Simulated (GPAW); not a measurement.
## The basis that the transmission of a Si chain with an Au atom bridging one bond needs: GPAW, dzp

GPAW 26.7.0; GPAW LCAO, PAW setups; Landauer transmission from Green's functions with principal layers (ASE), zero bias.

The script solves lead and junction separately, takes H and S in the orbital basis, and joins semi-infinite leads through their self-energies; the dzp basis is the working standard.

Input file run.py:

```python
import json
import numpy as np
from ase import Atoms
from ase.transport.calculators import TransportCalculator
from gpaw import GPAW, FermiDirac
from gpaw.lcao.tools import get_lcao_hamiltonian
from scipy.linalg import eigh

# The junction with lead layers at both ends, along the third cell vector
device = Atoms(
    ['Si', 'Si', 'Si', 'Si', 'Si', 'Au', 'Si', 'Si', 'Si', 'Si', 'Si'],
    positions=[
        [4.50000, 4.50000, 1.10000],
        [4.50000, 4.50000, 3.30000],
        [4.50000, 4.50000, 5.50000],
        [4.50000, 4.50000, 7.70000],
        [4.50000, 4.50000, 9.90000],
        [6.51168, 4.50000, 11.10000],
        [4.50000, 4.50000, 12.30000],
        [4.50000, 4.50000, 14.50000],
        [4.50000, 4.50000, 16.70000],
        [4.50000, 4.50000, 18.90000],
        [4.50000, 4.50000, 21.10000]],
    cell=[[9.0, 0.0, 0.0], [0.0, 9.0, 0.0], [0.0, 0.0, 22.2]],
    pbc=True)

# One principal layer of the lead: the first 3 atoms of the device
lead = Atoms(
    ['Si', 'Si', 'Si'],
    positions=[
        [4.50000, 4.50000, 1.10000],
        [4.50000, 4.50000, 3.30000],
        [4.50000, 4.50000, 5.50000]],
    cell=[[9.0, 0.0, 0.0], [0.0, 9.0, 0.0], [0.0, 0.0, 6.6]],
    pbc=True)

settings = dict(mode='lcao', basis='dzp', xc='PBE', h=0.2,
                occupations=FermiDirac(0.1), maxiter=250,
                mixer=dict(beta=0.1, nmaxold=8, weight=100.0),
                convergence=dict(density=0.0001))
energies = np.arange(-2, 2 + 1e-9, 0.05)
eta = 0.0001
n1, n2 = 1, 1
# k and -k transmit alike, so half of the mesh across the current serves
mesh = [(i, j) for i in range(n1) for j in range(n2) if (i, j) <= (-i % n1, -j % n2)]
weights = np.array([1 if (i, j) == (-i % n1, -j % n2) else 2 for i, j in mesh]) / (n1 * n2)

# [... helper functions left out ...]
fermi_lead = ground_state(lead, (1, 1, 17), 'lead.txt')
fermi_device = ground_state(device, (1, 1, 4), 'device.txt')
# [... loop over the mesh left out, but for ...]
        # Shift the lead onto the potential of the device's first layer
        shift = ((H[:, 0, 0] - H0[:, 0, 0]) / S0[0, 0]).real.mean()
# [...]
kT = 8.617333e-5 * 200
bias = [0.1, 0.2, 0.5, 1.0, 1.5, 2.0]
# [... integrals and printing left out ...]
```

The run is started by

```sh
$ OMP_NUM_THREADS=1 OPENBLAS_NUM_THREADS=1 python run.py
```

Before running it: what should come out for the conductance; and current through one cell, from the zero-bias transmission against bias?

Each channel passes at most one electron wave, so a value between whole numbers means that at least one channel is partly reflected. Current over bias at the lowest bias computed gives the conductance there: 201 μS, or 2.59 G₀ with G₀ = 2e²/h = 77.5 μS.

This step gave:

```yaml
conductance: 2.593 G₀
largest_coupling_past_the_next_principal_layer: 5.06e-5 eV
largest_misfit_of_the_first_principal_layer: 0.02827 eV
shift_that_aligns_the_lead: -0.01428 eV
basis_functions_of_the_junction: 145
basis_functions_of_a_principal_layer: 39
transmission_at_the_fermi_level_one_spin: 2.594
```

One spin. Transmission, zone mean against energy, zero at the Fermi level:

```tsv
energy (eV)	transmission, zone mean
-2.0000	4.2e-11
-1.7500	6.4e-11
-1.5000	2.0e-10
-1.2500	0.773
-1.0000	1.58
-0.7500	2.27
-0.5000	2.44
-0.2500	2.54
0.0000	2.59
0.1500	2.60
0.2500	2.60
0.5000	2.57
0.7500	2.52
1.0000	2.41
1.2500	2.20
1.5000	1.93
1.7500	2.06
2.0000	2.42
```

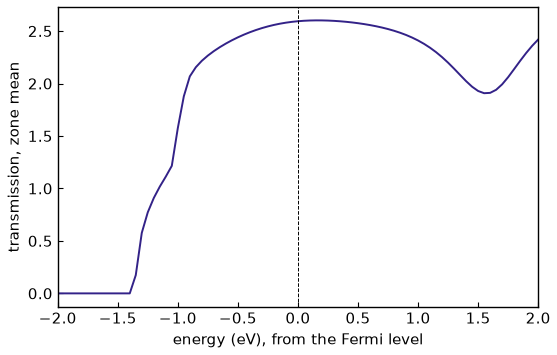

Transmission, zone mean, plotted against energy.

Not self-consistent under bias; the bias window is split evenly. The current through one cell, from the zero-bias transmission by bias:

```tsv
bias (V)	current through one cell, from the zero-bias transmission (μA)
0.100	20.1
0.200	40.2
0.500	100
1.000	199
1.500	294
2.000	381
```

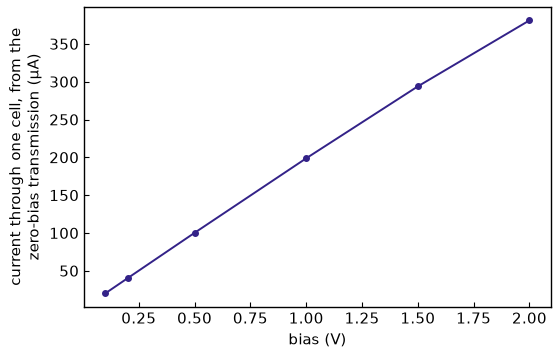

Current through one cell, from the zero-bias transmission, plotted against bias.

Transmission of the three most open eigenchannels against energy, zero at the Fermi level:

```tsv
energy (eV)	channel 1	channel 2	channel 3
-1.500	1.8e-10	7.9e-12	7.7e-12
-1.000	0.817	0.758	1.2e-5
-0.500	0.938	0.932	0.570
0.000	0.945	0.933	0.715
0.500	0.947	0.921	0.707
1.000	0.951	0.934	0.525
1.500	0.954	0.950	0.0247
2.000	0.955	0.955	0.510
```

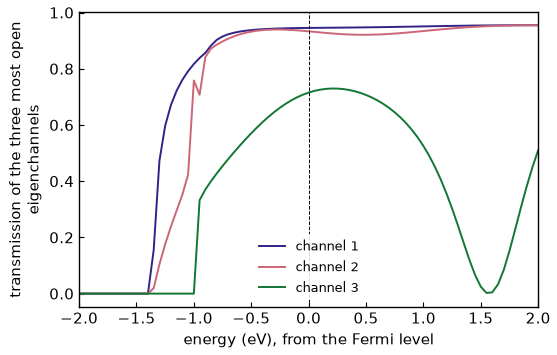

Transmission of the three most open eigenchannels against energy.

Measured cost: 42 s on 1 thread of Arm Neoverse V1, shared host (GPAW, transmission, PBE, LCAO, Si10Au, 11 atoms, k-mesh 1×1×4, basis dzp, transverse mesh 1×1).

[Logs are printed without paths, hosts, clocks, repeated set-up lines and the standing remarks that a program may print on its own settings, such as how far it seeks lower states.]

[Hosts, paths, dates, database ids (printed as entryN), source tags and the programs' standing remarks are cut or masked in the printed files.]
